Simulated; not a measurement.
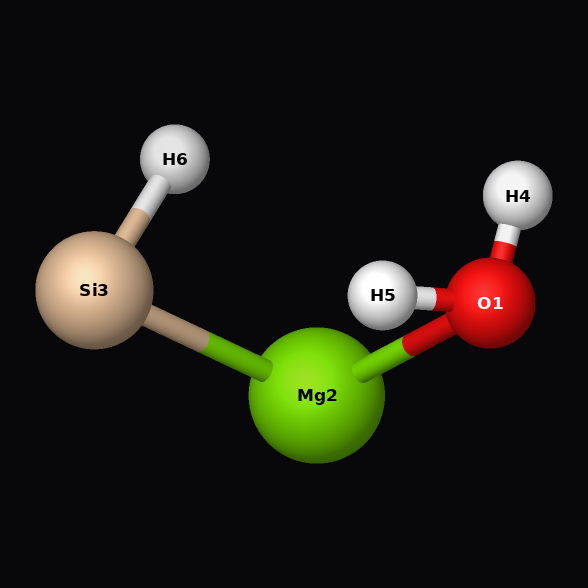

Numbered structure. The species has charge −1 and is a spin singlet. The computed structure is the end point of a PBE0-D4/def2-TZVPD optimisation. No frequency run is at hand to confirm it as a minimum.

Which atoms are bonded, and how long are the bonds?

| bond | length (Å) |
| --- | --- |
| O1–Mg2 | 2.278 |
| O1–H4 | 0.968 |
| O1–H5 | 1.023 |
| Mg2–Si3 | 2.501 |
| Si3–H6 | 1.579 |

Run time: the PBE0-D4/def2-TZVPD run behind this (6 atoms in its input) took 42 s (wall time) on 2 threads of Intel Xeon Platinum 8259CL. The host was shared, and the program was a development build.
